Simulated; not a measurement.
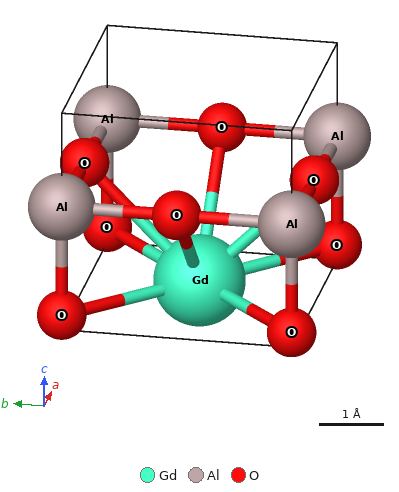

Fig. 1: The structure (ball-and-stick view of the cell of the calculation, seen at an oblique angle). An atom can appear more than once, as a periodic image.

**Single-point calculation, with input and output: GdAlO3**

The run: single-point calculation of GdAlO3 (5 atoms in the cell). Method and program: DFT, PBE, plane waves, PAW, spin-polarised.

The structure was made by a generator, so it may or may not be a known phase. Figures and captions count atoms from 1; the log counts them from 0 in places.

**Log**
```
Warning: output.forces, output.stress, relax.cell or npt_langevin: where a Kohn–Sham band that disperses or a degenerate level is filled in part under the method tetrahedron, the forces or the stress that this run publishes need not agree with its energy (scf.occupations.method in the input reference, under Limitations); prefer a smearing scheme for the forces or the stress
Engine: dft, x86_64-unknown-linux-gnu
Pseudopotentials: kind: paw
Pseudopotential: Gd, paw, valence charge 18, recommended cutoff 420 eV (normal), Gd.paw
Pseudopotential: Al, paw, valence charge 3, recommended cutoff 420 eV (normal), Al.paw
Pseudopotential: O, paw, valence charge 6, recommended cutoff 420 eV (normal), O.paw
Functional definition: PBE
  parameter kappa = 0.804
  parameter beta = 0.06672455060314922
  exchange = pbe_x(kappa = kappa, mu = beta*pi^2/3)
  correlation = pbe_c(beta = beta)
Crystal: 5 atoms, lattice volume = 50.833 Å³
Basis set: ecut = 420 eV, 1021 PW (Γ), exchange–correlation on 50×50×50 points (8 copies of the dense FFT grid, shifted against one another)
Bands: 29, of which v1, the nominal top of the filled ones, is band 20 counted from 1 (19 counted from 0)
Symmetry: 8 space group operations
Space group: P4mm (ITA 99), of the structure as read, at distance tolerance 3.7e-5 Å
Magnetic group: BNS 99.163 (UNI 823), of the structure as read, at distance tolerance 3.7e-5 Å
k-points: 75 of 512 (time reversal used)
Non-local potential: Gd, projectors of the file, l = 0: 3, l = 1: 2, l = 2: 2, l = 3: 3
Non-local potential: Al, projectors of the file, l = 0: 2, l = 1: 2, l = 2: 1
Non-local potential: O, projectors of the file, l = 0: 2, l = 1: 2, l = 2: 1
PAW form: soft (Blöchl's): semilocal exchange-correlation on the pseudo side does not see the compensation charge
PAW one-centre angular grid: Gd, 590 points (default); XC on 64 Gauss nodes
PAW one-centre angular grid: Al, 110 points (default); XC on 64 Gauss nodes
PAW one-centre angular grid: O, 110 points (default); XC on 64 Gauss nodes
Initial density: superposition of atomic densities (chi_scale 0.1, normalization cell, long waves kept (reshape's long-wave potential 0.00 eV rms))
Starting moments: Σ|m| = 7.55 μB on 1 of 5 sites
Initial wavefunctions: pseudopotential atomic-orbital guess
Functional: x = pbe(κ = 0.804, μ = 0.2195149727645171), c = pbe(β = 0.06672455060314922)
SCF iter   1: F=—  HF=-11582.574237 eV  |F-HF|=—  |Δ(HF+E_count)|=         —  Δρ=5.68e-1 (↑2.45e-1 ↓5.68e-1)  dr2=3.64e2  dr2_m=1.82e1  M=1.415 μB ∫|m|=1.418 μB  β_m=0.03  ethr=3.10e-3  ⟨swp⟩=7.4  Hψ=18099  notcnv=0
Mixer restart at iter 1: flushing history
preconditioner: auto → Kerker (q_TF=auto, 2.610 Å⁻¹)  [metal: no gap  n_scr=18 (ndim 8)  ℏωp=31.7 eV  f_vac=0.000]
spin=Collinear: Kerker preconditioning applied to the charge; magnetization (m = ρ↑ − ρ↓) channel mixes plain (no charge-response kernel on spin).
SCF iter   2: F=—  HF=-11577.522846 eV  |F-HF|=—  |Δ(HF+E_count)|=    5.05e0  Δρ=1.94e-1 (↑1.94e-1 ↓1.85e-1)  dr2=2.10e0  dr2_m=1.64e1  M=7.000 μB ∫|m|=7.000 μB  β_m=0.82  ethr=3.10e-3  ⟨swp⟩=2.9  Hψ=9063  notcnv=0  defer=223
Mixer restart at iter 2: flushing history
preconditioner: auto → Resta (q_TF=auto, 2.610 Å⁻¹)  ε∞=7.3  [insulator: Δε(μ)=0.004 eV  Ē_g=12.663 eV  n_scr=18 (ndim 8)  ℏωp=31.7 eV  f_vac=0.000  ε∞_Penn≈7.3]
spin=Collinear: Resta preconditioning applied to the charge; magnetization (m = ρ↑ − ρ↓) channel mixes plain (no charge-response kernel on spin).
SCF iter   3: F=—  HF=-11575.962295 eV  |F-HF|=—  |Δ(HF+E_count)|=    1.56e0  Δρ=6.23e-2 (↑5.73e-2 ↓6.23e-2)  dr2=9.21e-1  dr2_m=1.42e0  M=7.000 μB ∫|m|=7.000 μB  β_m=0.42  ethr=3.10e-3  ⟨swp⟩=2.2  Hψ=9739  notcnv=0  defer=199
Mixer restart at iter 3: flushing history
SCF iter   4: F=—  HF=-11576.304001 eV  |F-HF|=—  |Δ(HF+E_count)|=   3.42e-1  Δρ=4.17e-2 (↑3.86e-2 ↓4.17e-2)  dr2=7.38e-1  dr2_m=5.55e-1  M=7.000 μB ∫|m|=7.000 μB  β_m=0.66  ethr=2.36e-3  ⟨swp⟩=1.5  Hψ=4676  notcnv=0  defer=199
Mixer restart at iter 4: flushing history
SCF iter   5: F=—  HF=-11577.217623 eV  |F-HF|=—  |Δ(HF+E_count)|=   9.14e-1  Δρ=2.31e-2 (↑2.27e-2 ↓2.31e-2)  dr2=5.03e-1  dr2_m=1.05e-1  M=7.000 μB ∫|m|=7.000 μB  β_m=0.30  ethr=1.89e-3  ⟨swp⟩=1.5  Hψ=4676  notcnv=0  defer=199
Mixer restart at iter 5: flushing history
spin-set hold released at iteration 5 (site moments contracting): the magnetisation degrees of freedom join the quasi-Newton model from the next iteration; the mixer history was flushed
SCF iter   6: F=—  HF=-11578.887705 eV  |F-HF|=—  |Δ(HF+E_count)|=    1.67e0  Δρ=1.82e-2 (↑1.67e-2 ↓1.82e-2)  dr2=2.72e-1  dr2_m=6.21e-2  M=7.000 μB ∫|m|=7.002 μB  β_m=0.65  ethr=1.29e-3  ⟨swp⟩=2.0  Hψ=6906  notcnv=0  defer=199
SCF iter   7: F=—  HF=-11580.457111 eV  |F-HF|=—  |Δ(HF+E_count)|=    1.57e0  Δρ=3.99e-3 (↑3.99e-3 ↓3.26e-3)  dr2=1.57e-2  dr2_m=4.98e-4  M=7.000 μB ∫|m|=7.003 μB  β_m=0.76  ethr=6.98e-4  ⟨swp⟩=2.2  Hψ=8387  notcnv=0  defer=199
SCF iter   8: F=—  HF=-11580.456841 eV  |F-HF|=—  |Δ(HF+E_count)|=   2.70e-4  Δρ=1.03e-3 (↑9.82e-4 ↓1.03e-3)  dr2=1.29e-3  dr2_m=3.10e-5  M=7.000 μB ∫|m|=7.001 μB  β_m=0.85  ethr=4.04e-5  ⟨swp⟩=2.7  Hψ=8561  notcnv=0  defer=199
SCF iter   9: F=—  HF=-11580.456290 eV  |F-HF|=—  |Δ(HF+E_count)|=   5.51e-4  Δρ=4.16e-4 (↑3.63e-4 ↓4.16e-4)  dr2=3.29e-4  dr2_m=4.10e-6  M=7.000 μB ∫|m|=7.001 μB  β_m=0.70  ethr=3.32e-6  ⟨swp⟩=2.6  Hψ=8286  notcnv=0  defer=199
SCF iter  10: F=—  HF=-11580.456069 eV  |F-HF|=—  |Δ(HF+E_count)|=   2.20e-4  Δρ=1.85e-4 (↑1.57e-4 ↓1.85e-4)  dr2=4.38e-5  dr2_m=6.38e-7  M=7.000 μB ∫|m|=7.001 μB  β_m=0.85  ethr=8.43e-7  ⟨swp⟩=3.0  Hψ=9280  notcnv=0  defer=199
SCF iter  11: F=—  HF=-11580.456709 eV  |F-HF|=—  |Δ(HF+E_count)|=   6.40e-4  Δρ=8.42e-5 (↑6.69e-5 ↓8.42e-5)  dr2=1.04e-5  dr2_m=1.19e-7  M=7.000 μB ∫|m|=7.001 μB  β_m=0.86  ethr=1.12e-7  ⟨swp⟩=2.4  Hψ=8591  notcnv=0  defer=199
SCF iter  12: F=—  HF=-11580.456707 eV  |F-HF|=—  |Δ(HF+E_count)|=   1.93e-6  Δρ=4.04e-5 (↑4.04e-5 ↓3.45e-5)  dr2=1.70e-6  dr2_m=8.10e-9  M=7.000 μB ∫|m|=7.001 μB  β_m=0.76  ethr=2.67e-8  ⟨swp⟩=2.1  Hψ=7795  notcnv=0  defer=199
SCF iter  13: F=-11580.456707 eV  HF=-11580.456707 eV  |F-HF|=9.01e-9  |Δ(HF+E_count)|=   3.46e-7  Δρ=4.69e-6 (↑4.69e-6 ↓4.04e-6)  dr2=2.78e-8  dr2_m=2.62e-9  M=7.000 μB ∫|m|=7.001 μB  ethr=2.56e-10  ⟨swp⟩=7.0  Hψ=20386  notcnv=0
SCF 1 converged in 13 iterations: F = -11580.456707 eV  dr2 = 2.78e-8
  greatest PAW one-centre occupation: 0.999 electrons in one spin orbital (limit 2), on the Gd atom at site 0 (counted from 0), in its partial waves of l = 0
```

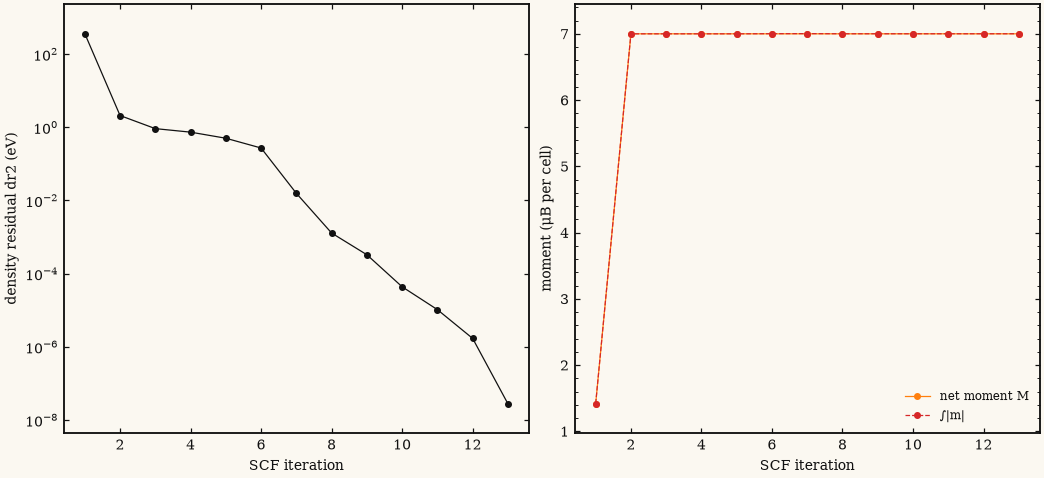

Fig. 2: Convergence of the self-consistent field: density residual dr2 and magnetic moment against the SCF iteration. The residual falls at every step. The net moment goes from 1.4 to 7.0 μB per cell.

```
this state was not tested for a lower state beside it, because cold or Methfessel-Paxton smearing, or corrected tetrahedra, fill the levels in a way that the test cannot read (fill_not_monotonic; see scf.lower_state_search)
SCF converged after 13 iterations
Magnetization: 7.0000 μB (23.0000 up, 16.0000 down)
Absolute magnetization: 7.0006 μB (∫|ρ↑−ρ↓|, with the PAW one-centre terms)
Spin contamination: 0.0069 ħ² per cell (⟨S²⟩ above its minimum at these occupations)
Per-site moments (μB) at R_I (Å): [(6.876556029934438, 1.0775148195573176), (-0.00011065652830091589, 0.7635231225593986), (0.008360575378402846, 0.7640005358202155), (0.008360575378403217, 0.7640005358202155), (0.008356894557175566, 0.7635231225593986)]
Free energy (F): -11580.456707 eV
Harris-Foulkes:  -11580.456707 eV  (|F-HF|=9.01e-9)
Internal energy: -11580.456707 eV  (E = F + TS)
E sigma→0 (E₀):  -11580.456707 eV
Fermi energy:    12.966736 eV
--- Per-component energies (eV) ---
  E_band       = 118.895663
  E_kinetic    = 965.013765
  E_local      = -2493.856585  (includes V_loc(G=0)·N_el)
  E_nonlocal   = 443.547057
  E_hartree    = 996.517545
  E_xc         = -500.232742
  E_vxc        = -572.285166  (∫ρ·V_xc dr)
  E_paw        = -7392.880531  (= ΣΔE_a)
  E_vpaw       = -216.564645  (= ΣTr[D̂ρ^β])
  E_aug_tail   = 0.007533  (compensation charges beyond the density's cutoff)
  E_ewald      = -3598.572750
  E_smearing   = -0.000000  (= −TS)
  E_closure    = -0.000000  (closes the sum)
  Σ components = -11580.456707   (vs F -11580.456707, Δ=0.00e0)
--- Forces (eV/Å), atoms counted from 1 ---
  atom   1  Gd    -0.00000000     0.00000000     0.00336419
  atom   2  Al    -0.00000000     0.00000000     0.00254957
  atom   3  O     -0.00000000     0.00000000    -0.00240183
  atom   4  O     -0.00000000     0.00000000    -0.00240183
  atom   5  O      0.00000000     0.00000000    -0.00102305
  max |Σ_I F_I| component: 8.71e-5 eV/Å
--- Stress (GPa, compression-positive) ---
        5.547036       0.000000      -0.000000
        0.000000       5.547036       0.000000
       -0.000000       0.000000       5.520973
  P = ⅓ Tr σ = 5.5383 GPa (55.383 kbar)
--- Band table (eV; the first three rows and the last of 150) ---
  k-point 0 ↑: bands = ["-30.8278", "-8.1212", "-8.1208", "-8.1208", "-6.1613", "-3.5804", "-3.5804", "7.5832", "7.5834", "7.5834", "9.4105", "9.4105", "9.4106", "9.7340", "9.8433", "9.8433", "9.8433", "11.7561", "11.7563", "11.7563", "12.3139", "12.3140", "12.3140", "15.7089", "15.7101", "17.7271", "17.7271", "17.7272", "18.6459"]
  k-point 1 ↑: bands = ["-30.8253", "-8.2790", "-8.1134", "-8.1134", "-5.9626", "-3.6245", "-3.5688", "7.5981", "7.5981", "7.6365", "9.4133", "9.4133", "9.4224", "9.7315", "9.8296", "9.8300", "9.8300", "11.4071", "11.5855", "11.5855", "11.9399", "12.2106", "12.2106", "16.0049", "16.1926", "17.7966", "18.1460", "18.1460", "19.1042"]
  k-point 2 ↑: bands = ["-30.8192", "-8.5881", "-8.0955", "-8.0955", "-5.5140", "-3.7770", "-3.5405", "7.6282", "7.6282", "7.8385", "9.4167", "9.4167", "9.4643", "9.7255", "9.7957", "9.7957", "9.7983", "10.7378", "11.0730", "11.2760", "11.2760", "11.9449", "11.9449", "16.7907", "17.1953", "17.9744", "19.1290", "19.1290", "20.2340"]
  k-point 74 ↓: bands = ["-27.7200", "-6.2442", "-6.2442", "-6.2436", "-4.3679", "-4.3678", "-4.3678", "4.8397", "9.1719", "9.1725", "9.1725", "11.0912", "11.0912", "12.6327", "12.6327", "12.6333", "14.9394", "14.9394", "14.9395", "15.0726", "15.2734", "15.2734", "15.2734", "18.4931", "18.4931", "18.4934", "21.0085", "21.0100", "22.8821"]
```

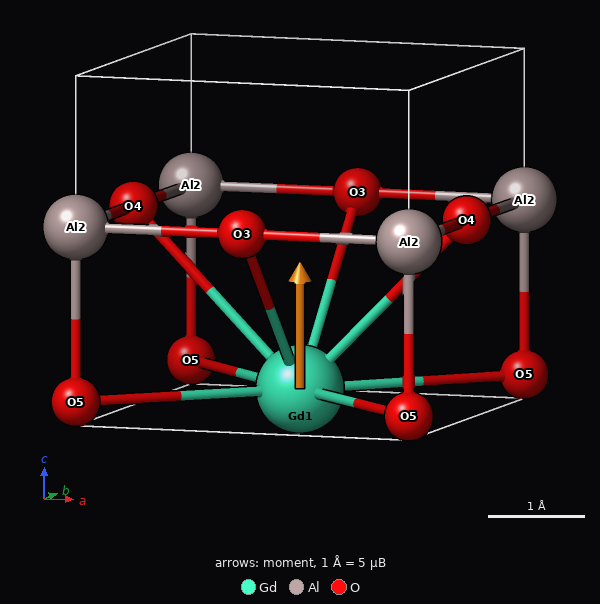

Fig. 3: Magnetic moments of the sites as orange arrows (ball-and-stick view of the cell of the calculation, seen slightly off an axis; atoms are numbered from 1 in the order of the input); small moments hardly show. The run is collinear, so the axis drawn is arbitrary. Site moments: Gd1 (6.88 μB). They are counted near the atoms and needn't add up to the moment of the cell.

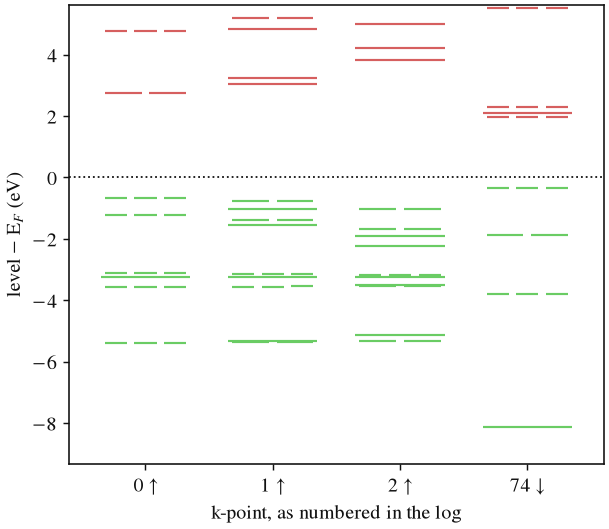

Fig. 4: Kohn–Sham levels near the Fermi level (dotted) at the few k-points that the log prints; levels within 0.02 eV of each other stand side by side. Among these points the highest filled and lowest empty levels are 2.31 eV apart; the gap on the full mesh, 1.92 eV, has an edge at a point that isn't printed.

The run was set up as follows.

**Input file**
```yaml
crystal:
  lattice:
    - [3.7042379051, 0.0, 0.0]
    - [0.0, 3.7042379051, 0.0]
    - [0.0, 0.0, 3.7046798935]
  atoms:
    - { symbol: Gd, position: [0.5, 0.5, 0.0660925298], spin: 7.55 }
    - { symbol: Al, position: [0.0, 0.0, 0.5678994362] }
    - { symbol: O, position: [0.5, 0.0, 0.5688794546] }
    - { symbol: O, position: [0.0, 0.5, 0.5688794546] }
    - { symbol: O, position: [0.0, 0.0, 0.0682705347] }
basis:
  ecutwfc: 420
kpoints:
  mp_grid: { grid: [8, 8, 8] }
hamiltonian:
  xc: pbe
scf:
  occupations: { method: tetrahedron }
output:
  forces: true
  eigenvalues: true
  stress: true
magnetization:
  spin_polarized: true
```

Launch command:
```bash
dft run input.yaml --threads 1 --pin off --max-ram 2560MiB --backend cpu --events-out ev --progress --plain --runs-dir out
```

**Results in brief**

- outcome: converged
- space group (tolerance 0.01 Å): P4mm (99)
- electrons treated: 39
- free energy: −11580.4567 eV
- Fermi energy: 12.967 eV
- gap on the k-point mesh: 1.92 eV
- net moment of the cell: 7.00 μB
- integrated absolute moment: 7.00 μB
- pressure: 5.54 GPa
- largest force (length of the vector): 0.003 eV/Å
- hardware: 1 thread of AMD EPYC (Zen 5), 32 GiB of memory available, shared host
- wall time: 13 s
- peak memory: 0.55 GiB

**Notes**

Settings chosen away from the usual ones: scf.occupations.width removed; scf.occupations.method set to tetrahedron (from gaussian). The program warns: the state was not tested for a lower one. Semilocal DFT without U tends to delocalise the f electrons of such compounds and to underestimate the gap. The cell is under a pressure of 5.5 GPa at this level, so it is not at its equilibrium volume.
